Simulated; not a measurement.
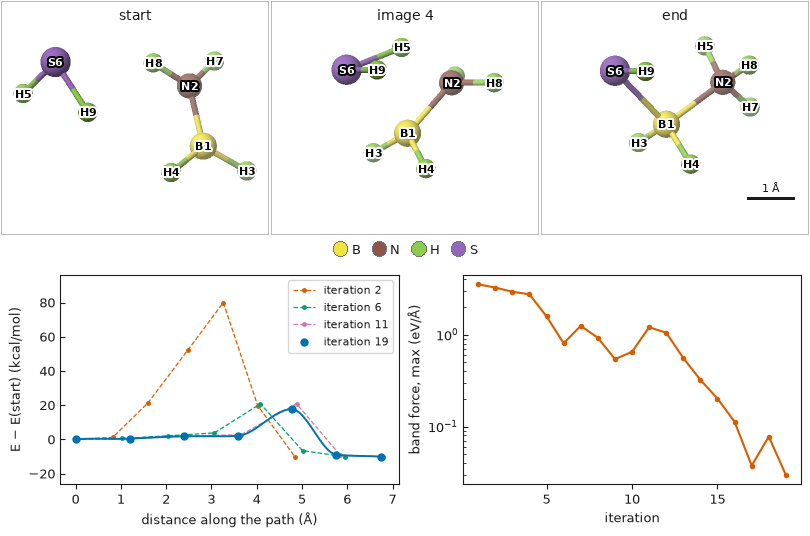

A nudged-elastic-band calculation for BNH$_{6}$S, made up of BNH$_{4}$ and H$_{2}$S. Images are numbered from 0 (start) to 6 (end). The plot follows the band through its iterations. The picture is a ball-and-stick view, seen at a tilt.

Level of theory: RKS PBE0-D4/def2-SVP.

Input
```yaml
crystal:
  periodic: [false, false, false]
  atoms:
    - {symbol: B, position_ang: [0.801209, -0.912148, -0.860699]}
    - {symbol: N, position_ang: [1.196634, 0.195091, -0.134173]}
    - {symbol: H, position_ang: [1.584057, -1.457231, -1.584131]}
    - {symbol: H, position_ang: [-0.326950, -1.306474, -0.750646]}
    - {symbol: H, position_ang: [-2.285308, 1.522475, 0.433908]}
    - {symbol: S, position_ang: [-1.839958, 0.958280, 1.567063]}
    - {symbol: H, position_ang: [2.126368, 0.576517, -0.177184]}
    - {symbol: H, position_ang: [0.576247, 0.689303, 0.490966]}
    - {symbol: H, position_ang: [-1.832301, -0.265914, 1.014895]}
basis:
  gaussian: {orbitals: def2-SVP}
hamiltonian: {xc: pbe0, dispersion: d4}
neb:
  images: 5
  climbing: true
  max_iterations: 40
  initial_path: idpp
  final_atoms:
    - {symbol: B, position_ang: [-0.222757, -0.452113, -0.542242]}
    - {symbol: N, position_ang: [0.874029, 0.524858, 0.187563]}
    - {symbol: H, position_ang: [-0.123007, -0.208866, -1.720647]}
    - {symbol: H, position_ang: [0.082844, -1.577302, -0.233981]}
    - {symbol: H, position_ang: [0.626250, 1.496075, 0.018642]}
    - {symbol: S, position_ang: [-1.931909, 0.089634, 0.055949]}
    - {symbol: H, position_ang: [1.816248, 0.358862, -0.157384]}
    - {symbol: H, position_ang: [0.866640, 0.381874, 1.193237]}
    - {symbol: H, position_ang: [-1.988338, -0.613122, 1.198862]}
```

Command:
```bash
dft run in.yaml --threads 2 --pin off --events-out ev --progress --plain --max-ram 4352MiB
```

Question: Judge this run.

Answer: The run is converged, with reservations. The band converged in 19 iterations. The largest component of the band force went from 3.5 to 0.03 eV/Å. The climbing image converged on the top of the path. The largest force component is 0.30 eV/Å at the start and 0.26 eV/Å at the end; unless such forces sit on atoms held in place, that end is no minimum, and the barrier measured from it can be far off. The first iteration put the highest image at 105.8 kcal/mol. The highest point, image 4, lies 17.7 kcal/mol above the start and 27.8 kcal/mol above the end; the end is at −10.1 kcal/mol relative to the start.

Limits of the set-up: the start holds two separate molecules, 2.5 Å apart at their closest, whose relative position is a soft coordinate.

Cost: 2.5 min on 2 threads of Arm Neoverse V1 (shared host).
